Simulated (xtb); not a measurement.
C3H6B: geometry relaxation (part 1 of 3)

The run: geometry relaxation of C3H6B, multiplicity 2. Method and program: GFN2-xTB (xtb 6.7.1).

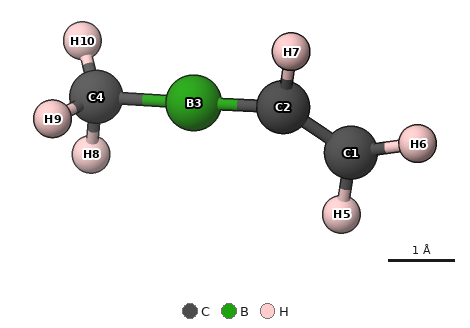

Figure 1. The structure as given in the input (ball-and-stick view, seen at a tilt; atoms are numbered from 1 in the order of the input).

### The input (start.xyz)
```
10

C     -0.912070     1.549670    -1.106230
C     -0.113530     1.107790    -0.201880
B      0.232030    -0.221200     0.312900
C      0.626130    -1.650160     0.891320
H     -1.260100     0.842240    -1.882410
H     -1.018890     2.700130    -1.339010
H      0.305510     1.803530     0.480470
H      0.080620    -2.389970     0.187140
H      1.588810    -1.903850     0.648220
H      0.435150    -1.735300     1.820520
```

### File .CHRG
```
0
```

### File .UHF
```
1
```

Launched with:
```bash
xtb start.xyz --ohess crude | tee xtb.out
```

### The program's output
```
* xtb version 6.7.1
   ID    Z sym.   atoms
    1    6 C      1, 2, 4
    2    5 B      3
    3    1 H      5-10

           -------------------------------------------------
          |                Calculation Setup                |
           -------------------------------------------------

          program call               : xtb start.xyz --ohess crude
          coordinate file            : start.xyz
          omp threads                :                     1

           -------------------------------------------------
          |                 G F N 2 - x T B                 |
           -------------------------------------------------

      * Hamiltonian:
        H0-scaling (s, p, d)           1.850000    2.230000    2.230000
        zeta-weighting                 0.500000
      * Dispersion:
        s8                             2.700000
        a1                             0.520000
        a2                             5.000000
        s9                             5.000000
      * Repulsion:
        kExp                           1.500000    1.000000
        rExp                           1.000000
      * Coulomb:
        alpha                          2.000000
        third order                    shell-resolved
        anisotropic                    true
        a3                             3.000000
        a5                             4.000000
        cn-shift                       1.200000
        cn-exp                         4.000000
        max-rad                        5.000000

          ...................................................
          :                      SETUP                      :
          :.................................................:
          :  # basis functions                  22          :
          :  # atomic orbitals                  22          :
          :  # shells                           14          :
          :  # electrons                        21          :
          :  max. iterations                   250          :
          :  Hamiltonian                  GFN2-xTB          :
          :  restarted?                      false          :
          :  GBSA solvation                  false          :
          :  PC potential                    false          :
          :  electronic temp.          300.0000000     K    :
          :  accuracy                    1.0000000          :
          :  -> integral cutoff          0.2500000E+02      :
          :  -> integral neglect         0.1000000E-07      :
          :  -> SCF convergence          0.1000000E-05 Eh   :
          :  -> wf. convergence          0.1000000E-03 e    :
          :  Broyden damping             0.4000000          :
          :  net charge                          0          :
          :  unpaired electrons                  1          :
          ...................................................

 iter      E             dE          RMSdq      gap      omega  full diag
   1    -10.5711966 -0.105712E+02  0.667E+00    1.85       0.0  T
   2    -10.2861665  0.285030E+00  0.768E+00    0.08       1.0  T
   3    -10.7440888 -0.457922E+00  0.379E+00    1.24       1.0  T
   4    -10.7694201 -0.253312E-01  0.110E+00    0.98       1.0  T
   5    -10.7694241 -0.406182E-05  0.714E-01    1.08       1.0  T
   6    -10.7707902 -0.136611E-02  0.449E-01    1.03       1.0  T
   7    -10.7721772 -0.138699E-02  0.202E-01    0.98       1.0  T
   8    -10.7720720  0.105220E-03  0.132E-01    0.97       1.0  T
   9    -10.7722828 -0.210829E-03  0.355E-02    0.96       1.0  T
  10    -10.7722844 -0.156421E-05  0.240E-02    0.96       1.3  T
  11    -10.7722860 -0.163118E-05  0.827E-03    0.96       3.8  T
  12    -10.7722861 -0.102738E-06  0.200E-03    0.96      15.8  T
  13    -10.7722861 -0.298580E-08  0.588E-04    0.96      53.8  T
  14    -10.7722861 -0.195079E-08  0.264E-05    0.96    1196.6  T

   *** convergence criteria satisfied after 14 iterations ***

         #    Occupation            Energy/Eh            Energy/eV
      -------------------------------------------------------------
         1        2.0000           -0.5885227             -16.0145
       ...           ...                  ...                  ...
         5        2.0000           -0.4811136             -13.0918
         6        2.0000           -0.4650122             -12.6536
         7        2.0000           -0.4547649             -12.3748
         8        2.0000           -0.4355294             -11.8514
         9        2.0000           -0.4027258             -10.9587
        10        2.0000           -0.3956109             -10.7651
        11        1.0000           -0.2616372              -7.1195 (HOMO)
        12                         -0.2264168              -6.1611 (LUMO)
        13                         -0.1128682              -3.0713
        14                          0.0406495               1.1061
        15                          0.0978630               2.6630
        16                          0.1124285               3.0593
       ...                                ...                  ...
        22                          0.8145908              22.1661
      -------------------------------------------------------------
                  HL-Gap            0.0352204 Eh            0.9584 eV
             Fermi-level           -0.2863255 Eh           -7.7913 eV

 SCC (total)                   0 d,  0 h,  0 min,  0.009 sec
 SCC setup                      ...        0 min,  0.000 sec (  1.534%)
 Dispersion                     ...        0 min,  0.000 sec (  0.823%)
 classical contributions        ...        0 min,  0.000 sec (  0.271%)
 integral evaluation            ...        0 min,  0.001 sec (  9.599%)
 iterations                     ...        0 min,  0.005 sec ( 57.771%)
 molecular gradient             ...        0 min,  0.002 sec ( 27.238%)
 printout                       ...        0 min,  0.000 sec (  2.527%)

         :::::::::::::::::::::::::::::::::::::::::::::::::::::
         ::                     SUMMARY                     ::
         :::::::::::::::::::::::::::::::::::::::::::::::::::::
         :: total energy             -10.540123273763 Eh    ::
         :: gradient norm              0.273941789727 Eh/a0 ::
         :: HOMO-LUMO gap              0.958395759396 eV    ::
         ::.................................................::
         :: SCC energy               -10.772286286029 Eh    ::
         :: -> isotropic ES            0.019843489651 Eh    ::
         :: -> anisotropic ES          0.003390669315 Eh    ::
         :: -> anisotropic XC          0.005774098498 Eh    ::
         :: -> dispersion             -0.003998348595 Eh    ::
         :: repulsion energy           0.232163012266 Eh    ::
         :: add. restraining           0.000000000000 Eh    ::
         :: total charge               0.000000000000 e     ::
         :::::::::::::::::::::::::::::::::::::::::::::::::::::

      -----------------------------------------------------------
     |                   =====================                   |
     |                        A N C O P T                        |
     |                   =====================                   |
     |               Approximate Normal Coordinate               |
     |                Rational Function Optimizer                |
      -----------------------------------------------------------
      -----------------------------------------------------------
     |                   =====================                   |
     |                        A N C O P T                        |
     |                   =====================                   |
     |               Approximate Normal Coordinate               |
     |                Rational Function Optimizer                |
      -----------------------------------------------------------

          ...................................................
          :                      SETUP                      :
          :.................................................:
          :   optimization level             crude          :
          :   max. optcycles                   200          :
          :   ANC micro-cycles                  20          :
          :   degrees of freedom                24          :
          :.................................................:
          :   RF solver                   davidson          :
          :   write xtbopt.log                true          :
          :   linear?                        false          :
          :   energy convergence         0.5000000E-03 Eh   :
          :   grad. convergence          0.1000000E-01 Eh/α :
          :   maxmium RF displ.          1.0000000          :
          :   Hlow (freq-cutoff)         0.1000000E-01      :
          :   Hmax (freq-cutoff)         5.0000000          :
          :   S6 in model hess.         20.0000000          :
          ...................................................

generating ANC from exact Hessian ...
Using Lindh-Hessian (1995)
 Shifting diagonal of input Hessian by    8.4753502801657166E-003
 Lowest  eigenvalues of input Hessian
    0.000000    0.000000    0.000000    0.000000    0.000000    0.000000
    0.010000    0.010168    0.017275    0.024748    0.041373    0.046136
    0.059604    0.088860    0.093673    0.112107    0.136779    0.143556
 Highest eigenvalues
    0.928818    1.043717    1.240265    1.481190    1.569703    2.081073

........................................................................
.............................. CYCLE    1 ..............................
........................................................................

 iter      E             dE          RMSdq      gap      omega  full diag
   1    -10.7722861 -0.107723E+02  0.435E-06    0.96       0.0  T
   2    -10.7722861 -0.444089E-13  0.309E-06    0.96   10221.2  T
   3    -10.7722861 -0.532907E-14  0.200E-06    0.96   15823.6  T
     SCC iter.                  ...        0 min,  0.002 sec
     gradient                   ...        0 min,  0.003 sec
 * total energy  :   -10.5401233 Eh     change       -0.8000711E-11 Eh
   gradient norm :     0.2739414 Eh/α   predicted     0.0000000E+00 (-100.00%)
   displ. norm   :     0.2926636 α      lambda       -0.5784145E-01
   maximum displ.:     0.1110057 α      in ANC's #10, #14, #23, ...

........................................................................
.............................. CYCLE    2 ..............................
........................................................................

 iter      E             dE          RMSdq      gap      omega  full diag
   1    -10.7654458 -0.107654E+02  0.659E-01    1.08       0.0  T
   2    -10.7650164  0.429345E-03  0.459E-01    0.91       1.0  T
   3    -10.7656007 -0.584260E-03  0.359E-01    1.08       1.0  T
   4    -10.7664977 -0.897017E-03  0.598E-02    1.00       1.0  T
   5    -10.7665182 -0.204854E-04  0.240E-02    1.01       1.3  T
   6    -10.7665190 -0.855079E-06  0.124E-02    1.01       2.6  T
   7    -10.7665199 -0.860999E-06  0.177E-03    1.01      17.9  T
   8    -10.7665199 -0.526812E-09  0.516E-04    1.01      61.3  T
   9    -10.7665199 -0.520822E-09  0.889E-05    1.01     355.7  T
     SCC iter.                  ...        0 min,  0.004 sec
     gradient                   ...        0 min,  0.003 sec
 * total energy  :   -10.5759717 Eh     change       -0.3584844E-01 Eh
   gradient norm :     0.0781947 Eh/α   predicted    -0.3139784E-01 ( -12.42%)
   displ. norm   :     0.1807392 α      lambda       -0.8511618E-02
   maximum displ.:     0.0845279 α      in ANC's #14, #11, #1, ...

........................................................................
.............................. CYCLE    3 ..............................
........................................................................
```

The xtb run behind this (10 atoms in its input) took 0.51 s on one thread of Intel Xeon at 2.5 GHz (Skylake/Cascade Lake). The host was shared, so the time is rough.
